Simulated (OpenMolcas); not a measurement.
How basis sets differ on CBrF2 (bromodifluoromethyl radical)

CBrF2: 4 atoms, total charge 0, spin state doublet. As SMILES, `F[C](F)Br`. The coordinates come from a GFN2-xTB relaxation.

```xyz
4

F     0.7127    0.4595    1.0436
C    -0.1300   -0.1620    0.2317
F     0.4446   -1.2349   -0.2913
Br   -1.0274    0.9375   -0.9840
```

Each level gives the dipole moment (D). The values are calculated.

```tsv
level	kind	program	value (D)	CPU time
UHF/STO-3G	Hartree–Fock	OpenMolcas	0.39	2.4 s
UHF/3-21G	Hartree–Fock	OpenMolcas	0.99	2.9 s
UHF/def2-SVP	Hartree–Fock	OpenMolcas	0.89	6.4 s
UHF/def2-TZVP	Hartree–Fock	OpenMolcas	0.78	54 s
```

All-electron rows without a relativistic Hamiltonian named are non-relativistic. The values span 0.39 to 0.99 D. Magnitudes only: a small dipole may point the other way at some levels. Sets without polarisation functions give poor dipoles. CPU times are rough (shared hosts): they show what a rung costs within a factor of a few.

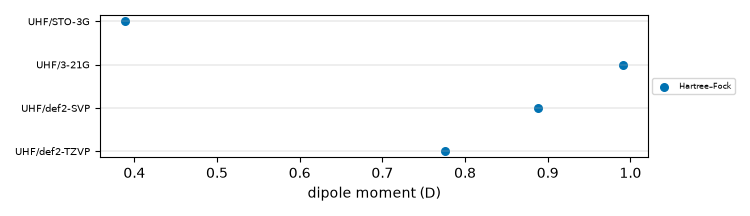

The values of the table, level by level.

Hardware used for the timed runs behind this: one thread of Arm Neoverse V1. The machines were shared with other jobs.
